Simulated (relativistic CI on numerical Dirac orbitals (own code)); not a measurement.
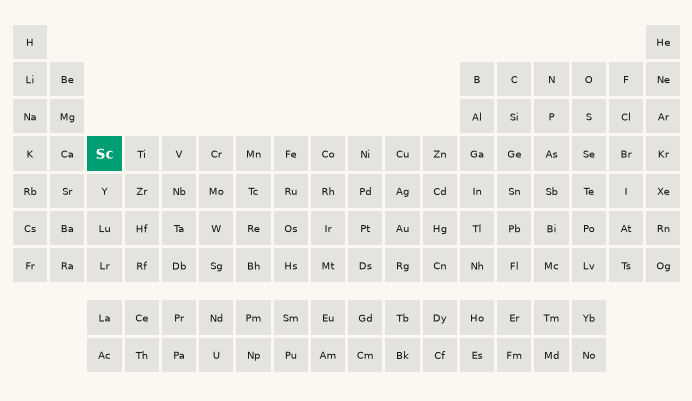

Figure 1. The place of scandium in the periodic table.

# Relativistic CI calculation, with input and output: Sc

System: Sc.
Method: Dirac-Coulomb-Breit CI, KLI orbitals optimised for each configuration, model QED (radiative potential, 1s self-energy scaled to tabulated hydrogen-like ionisation energies), numerical settings as typed (relativistic CI on numerical Dirac orbitals, in-house).

### Input file
```
atom Sc  Z=21  charge=0  electrons=21
nucleus A=45  rms_radius_fm=3.5459
hamiltonian dirac-coulomb  breit=on  qed=on  c_scale=1
orbitals kli  potential=per-configuration
slater_scale 1
correlation none
mixing on
grid step=0.0125 r_max=149
scf mixing=0.4 start=green max_iterations=59 tolerance=2e-08 node_fill=0.05
configurations
  [Ar] 3d 4s2
  [Ar] 3d 4s2
end
```

The run was one of a batch that the task file lists, launched with:
```bash
python <driver script> task.json out
```

The program writes its results to a structured record and prints no log; tables and figures of this report are taken from that record.

### Outcome

- outcome: refused by the program
- hardware: 1 CPU thread, shared host

### What went wrong

This input holds a deliberate fault: configuration. The program refused the input; the driver noted: a configuration is listed twice.
